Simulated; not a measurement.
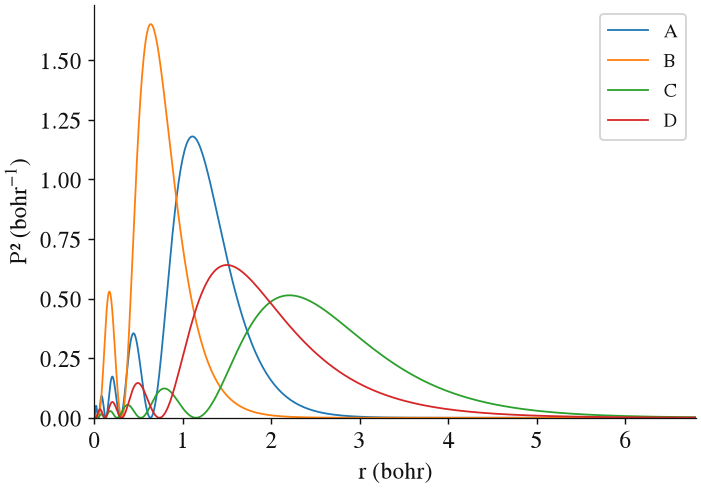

Figure 1. The radial probability densities P² of 6d up, 6p up, 7s up and 5f up. A is 6p up; B is 5f up; C is 7s up; D is 6d up. 5f up: outer maximum at 0.640 bohr, ⟨r⟩ = 0.753 bohr, 1 node, eigenvalue −55.6 eV; 6p up: outer maximum at 1.11 bohr, ⟨r⟩ = 1.23 bohr, 4 nodes, eigenvalue −52.8 eV; 6d up: outer maximum at 1.50 bohr, ⟨r⟩ = 1.94 bohr, 3 nodes, eigenvalue −6.08 eV; 7s up: outer maximum at 2.21 bohr, ⟨r⟩ = 2.62 bohr, 6 nodes, eigenvalue −8.55 eV. The innermost lobes are too small to be seen at this scale.

Run report: Ds, atomic calculation

- system: the neutral darmstadtium atom in the configuration [Rn] 5f14 6d9 7s1 (high spin).
- method: scalar-relativistic Kohn-Sham, PBE, spin-polarised, spherical densities, point nucleus (the in-house radial solver)

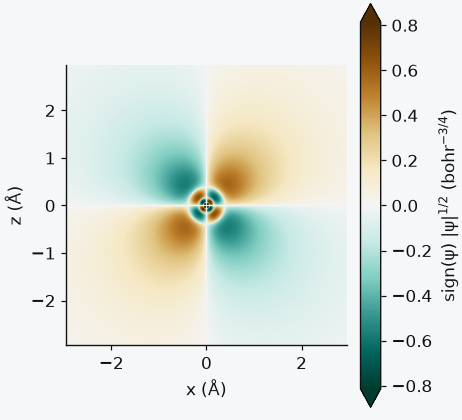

Figure 2. The 6d(xz) orbital of down spin. The radial function comes from the spherical calculation and is multiplied by a real spherical harmonic; the overall sign is chosen so that the largest lobe of P(r) is positive; at the scalar-relativistic level it is the large component. In the xz plane through the nucleus, the colour gives the signed square root of ψ. (1 bohr = 0.529 Å.) It has the nodal planes xy and yz and 3 radial nodes, at r = 0.121, 0.310 and 0.737 bohr. The outermost maximum of P² lies at 1.49 bohr, ⟨r⟩ = 1.94 bohr, 90 % of the charge lies within 3.04 bohr, and the eigenvalue is −5.16 eV, with 4 electrons in the shell for this spin.

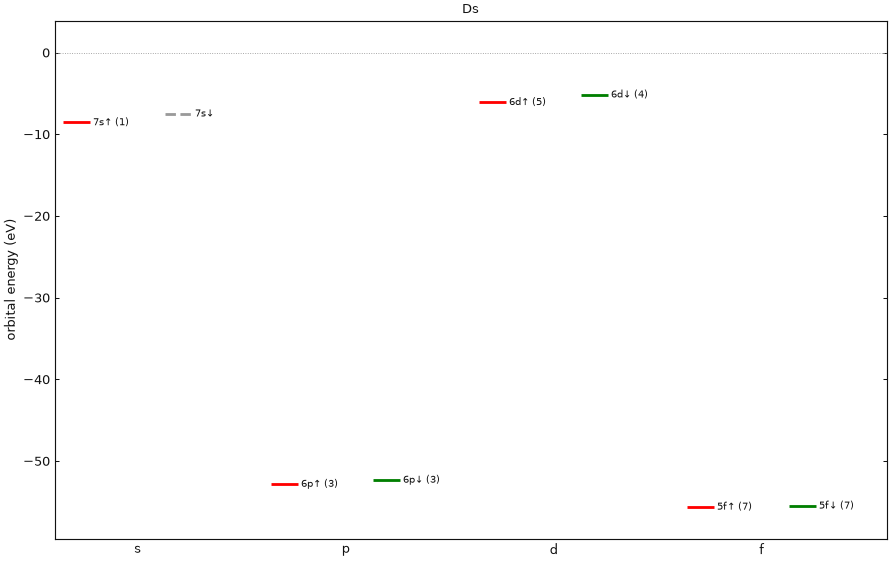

Figure 3. The outer levels are drawn by angular momentum (occupations in brackets, up spins at the left of each column and down spins at the right, empty levels dashed). The highest occupied level is 6d down at −5.16 eV. The highest 3 occupied levels, from the top down, are 6d down (−5.16 eV), 6d up (−6.08 eV), 7s up (−8.55 eV). The lowest empty level drawn is 7s down at −7.53 eV, below the highest occupied one, so this filling isn't the aufbau one. The largest exchange splitting (down less up) among the shells drawn in both spins is that of 7s, 1.03 eV. The order isn't aufbau: the empty 7s down level lies under the highest occupied one.

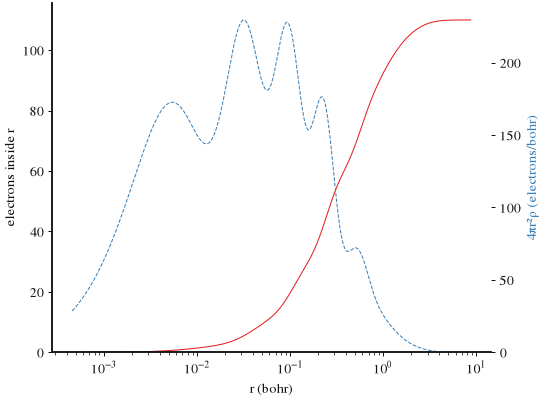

Figure 4. The number of electrons inside radius r (solid) and the radial density 4πr²ρ (dashed). The count levels off at 110 electrons. Half of them lie within 0.321 bohr, 90 % within 1.34 bohr and 99 % within 3.09 bohr. The radial density has minima at 0.0126, 0.0566, 0.159 and 0.421 bohr, where the count stands at 1.8, 10.5, 30.3 and 62.9; these part the shells that the density resolves.

These pictures come from the run below.

**The input**
```
Z 110
configuration [Rn] 5f14 6d9 7s1 7p0 6f0 7d0
relativity scalar-relativistic
functional pbe,pbe
spin polarised
nucleus point
c 137.035999084
```

Energies in input and log are in hartree, lengths in bohr.

**Output**
```
1s      1   1.0000       -6770.45182167
2s      1   1.0000       -1366.16745093
2p      1   3.0000       -1031.95762785
3s      1   1.0000        -363.82505312
3p      1   3.0000        -274.61867100
3d      1   5.0000        -219.90650777
4s      1   1.0000        -102.59971415
4p      1   3.0000         -73.79733822
4d      1   5.0000         -52.96720511
4f      1   7.0000         -33.32896212
5s      1   1.0000         -25.92091235
5p      1   3.0000         -16.42554458
5d      1   5.0000          -8.92035512
5f      1   7.0000          -2.04383980
6s      1   1.0000          -4.39002883
6p      1   3.0000          -1.94129361
6d      1   5.0000          -0.22354113
7s      1   1.0000          -0.31437706
7p      1   0.0000          -0.03877189
6f      1   0.0000           0.00026761
7d      1   0.0000           0.00018016
1s      2   1.0000       -6770.45123894
2s      2   1.0000       -1366.16616771
2p      2   3.0000       -1031.95644257
3s      2   1.0000        -363.82438790
3p      2   3.0000        -274.61801197
3d      2   5.0000        -219.90553286
4s      2   1.0000        -102.59848187
4p      2   3.0000         -73.79615211
4d      2   5.0000         -52.96582834
4f      2   7.0000         -33.32764879
5s      2   1.0000         -25.91828383
5p      2   3.0000         -16.42310657
5d      2   5.0000          -8.91770969
5f      2   7.0000          -2.03907018
6s      2   1.0000          -4.38109475
6p      2   3.0000          -1.92289739
6d      2   4.0000          -0.18967363
7s      2   0.0000          -0.27653912
7p      2   0.0000          -0.02161926
6f      2   0.0000           0.00026735
7d      2   0.0000           0.00017984
Etot -44801.68750417447
Ekin 59344.69752829131
Encl -119516.79786330916
Eh 16031.488508678958
Exc -661.0756778355897
err 4.400285422078502e-09
it 15
```

**Orbitals**

```tsv
orbital	occupation	energy (eV)	⟨r⟩ (bohr)	outer maximum (bohr)
1s up	1	−184233.4	0.01007	0.00547
1s down	1	−184233.4	0.01007	0.00547
2s up	1	−37175.3	0.04236	0.0353
2s down	1	−37175.3	0.04236	0.0353
2p up	3	−28081.0	0.04256	0.0326
2p down	3	−28081.0	0.04256	0.0326
3s up	1	−9900.2	0.1106	0.102
3s down	1	−9900.2	0.1106	0.102
3p up	3	−7472.8	0.1202	0.111
3p down	3	−7472.7	0.1202	0.111
3d up	5	−5984.0	0.1107	0.0915
3d down	5	−5983.9	0.1107	0.0915
4s up	1	−2791.9	0.2361	0.227
4s down	1	−2791.8	0.2361	0.227
4p up	3	−2008.1	0.2647	0.253
4p down	3	−2008.1	0.2647	0.253
4d up	5	−1441.3	0.2734	0.256
4d down	5	−1441.3	0.2734	0.256
4f up	7	−906.927	0.2601	0.216
4f down	7	−906.892	0.2601	0.216
5s up	1	−705.344	0.4682	0.453
5s down	1	−705.272	0.4682	0.453
5p up	3	−446.962	0.5420	0.519
5p down	3	−446.895	0.5420	0.519
5d up	5	−242.735	0.6138	0.572
5d down	5	−242.663	0.6137	0.572
6s up	1	−119.459	0.9710	0.907
6s down	1	−119.216	0.9699	0.907
5f up	7	−55.616	0.7526	0.640
5f down	7	−55.486	0.7516	0.640
6p up	3	−52.825	1.232	1.11
6p down	3	−52.325	1.228	1.11
7s up	1	−8.555	2.617	2.21
7s down	0	−7.525	2.658	2.21
6d up	5	−6.083	1.943	1.50
6d down	4	−5.161	1.945	1.49
```

**Results in brief**

- outcome: converged
- total energy: −44801.6875 hartree
- kinetic energy: 59344.6975 hartree
- electron–nucleus energy: −119516.7979 hartree
- Hartree energy: 16031.4885 hartree
- exchange–correlation energy: −661.075678 hartree
- radius at density 0.001 e/bohr³: 4.43 bohr
- SCF iterations: 15
- hardware: 1 CPU thread, shared host
- wall time: 0.54 s
